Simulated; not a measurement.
**AlCd2O: a trial structure relaxed**

The task: take a trial cell of AlCd2O to zero force and stress.

Program: an electronic-structure code. Level of theory: DFT PBE, scalar-relativistic, plane waves, PAW. These are calculated values, not measurements.

### 1 The structure to begin with

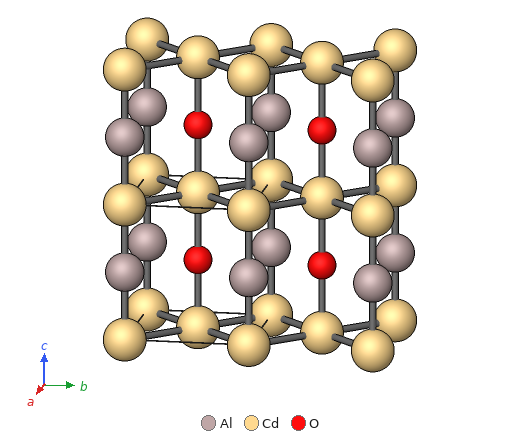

Start, viewed slightly off an axis; aluminium light grey, cadmium orange, oxygen red. 1×2×2 cells are drawn. Atoms on the faces are drawn again on the opposite ones.

Structure file:

```xyz
4
Lattice="3.4172 0.0000 0.0000 0.0000 3.4172 0.0000 0.0000 0.0000 3.7723" Properties=species:S:1:pos:R:3 pbc="T T T"
Al    0.0000    0.0000    1.8862
Cd    1.7086    1.7086    0.0000
Cd    0.0000    0.0000    0.0000
O     1.7086    1.7086    1.8862
```

The cell is invented: random cell by space group and Wyckoff sites (P4/mmm, No. 123). The dimensions are guesses.

### 2 Probe: one point on a coarse mesh

input.yaml reads:

```yaml
crystal:
  lattice:
    - [3.41722612, 0.0, 0.0]
    - [0.0, 3.41722612, 0.0]
    - [0.0, 0.0, 3.77230517]
  atoms:
    - { symbol: Al, position: [0.0, 0.0, 0.5] }
    - { symbol: Cd, position: [0.5, 0.5, 0.0] }
    - { symbol: Cd, position: [0.0, 0.0, 0.0] }
    - { symbol: O, position: [0.5, 0.5, 0.5] }
basis:
  ecutwfc: 420
kpoints:
  mp_grid: { grid: [6, 6, 4] }
hamiltonian:
  xc: pbe
scf:
  occupations: { method: gaussian, width: 0.1 }
  lower_state_search: "off"
output:
  forces: true
  stress: true
  eigenvalues: true
```

Started as:

```bash
$ dft run input.yaml --threads 1 --pin off --max-ram 2048MiB --backend cpu --events-out ev --progress --plain --runs-dir out
```

Standard output, cut to the lines that bear on the results:

```text
Warning: RAYON_NUM_THREADS=1 ignored (pool sized by the plan → 1); use --threads N
[...]
Pseudopotentials: kind: paw
Pseudopotential: Al, paw, valence charge 3, recommended cutoff 420 eV (normal), Al.paw
Pseudopotential: Cd, paw, valence charge 20, recommended cutoff 420 eV (normal), Cd.paw
Pseudopotential: O, paw, valence charge 6, recommended cutoff 420 eV (normal), O.paw
Functional definition: PBE
[...]
Crystal: 4 atoms, lattice volume = 44.051 Å³
Basis set: ecut = 420 eV, 865 PW (Γ), exchange–correlation on 48×48×54 points (8 copies of the dense FFT grid, shifted against one another)
Bands: 30, of which v1, the nominal top of the filled ones, is band 25 counted from 1 (24 counted from 0)
Symmetry: 16 space group operations
[...]
SCF converged after 7 iterations
Free energy (F): -17598.849807 eV
[...]
E sigma→0 (E₀):  -17598.846845 eV
Entropy (-TS):   -0.005925 eV (-1.481 meV/atom)
Fermi energy:    21.224250 eV
[...]
--- Forces (eV/Å), atoms counted from 1 ---
  atom   1  Al    -0.00000000     0.00000000     0.00000000
  atom   2  Cd     0.00000000    -0.00000000     0.00000000
  atom   3  Cd    -0.00000000     0.00000000     0.00000000
  atom   4  O      0.00000000     0.00000000     0.00000000
[...]
--- Stress (GPa, compression-positive) ---
       88.000402       0.000000       0.000000
        0.000000      88.000402       0.000000
        0.000000       0.000000     315.723535
  P = ⅓ Tr σ = 163.9081 GPa (1639.081 kbar)
--- Band table (eV; the first three rows and the last of 30) ---
[...]
```

Run time: 2.3 s. Hardware: 1 thread of Arm Neoverse V1, shared host; peak memory 0.31 GiB.

The probe gives pressure 163.9 GPa, largest force 0.00 eV/Å, gap on this mesh none (metal). A cheap, loose relaxation comes first.

### 3 Spin check on a coarse mesh

input.yaml, as its differences from that of step 2:

```diff
@@ -9,3 +9,3 @@
     - { symbol: Cd, position: [0.0, 0.0, 0.0] }
-    - { symbol: O, position: [0.5, 0.5, 0.5] }
+    - { symbol: O, position: [0.5, 0.5, 0.5], spin: 1.0 }
 basis:
@@ -23 +23,4 @@
   eigenvalues: true
+  populations: true
+magnetization:
+  spin_polarized: true
```

Started as:

```bash
$ dft run input.yaml --threads 1 --pin off --max-ram 2048MiB --backend cpu --events-out ev --progress --plain --runs-dir out
```

Standard output, cut to the lines that bear on the results:

```text
[...]
SCF converged after 15 iterations
Magnetization: -0.0000 μB (24.5000 up, 24.5000 down)
Absolute magnetization: 0.0000 μB (∫|ρ↑−ρ↓|, with the PAW one-centre terms)
Spin contamination: 0.0000 ħ² per cell (⟨S²⟩ above its minimum at these occupations)
[...]
       88.000525       0.000000       0.000000
        0.000000      88.000525       0.000000
        0.000000       0.000000     315.724148
  P = ⅓ Tr σ = 163.9084 GPa (1639.084 kbar)
--- Band table (eV; the first three rows and the last of 60) ---
[...]
--- Löwdin populations: 4 sites ---
  site symbol       q [e]    m [muB]
     0     Al      3.6354    -0.0000
     1     Cd     18.6819    -0.0000
     2     Cd     18.9024     0.0000
     3      O      6.9757    -0.0000
  spilling = 0.016422 (of n_electrons = 49.000000)
```

Wall time 7.8 s (1 thread of Arm Neoverse V1, shared host); peak memory 0.33 GiB.

Site by site:

```csv
atom,Löwdin electrons
Al1,3.64
Cd2,18.68
Cd3,18.90
O4,6.98
```

The Löwdin counts miss 0.80 of the 49 electrons, which the atomic orbitals do not span, so they are no charges.

The same cell is solved with trial moments on O. The largest site moment that stays is 0.00 μB and the cell's total 0.00 μB. The workflow keeps spin only above 0.25 μB on a site, so the next run goes without spin.

[end of part 1 of 3]
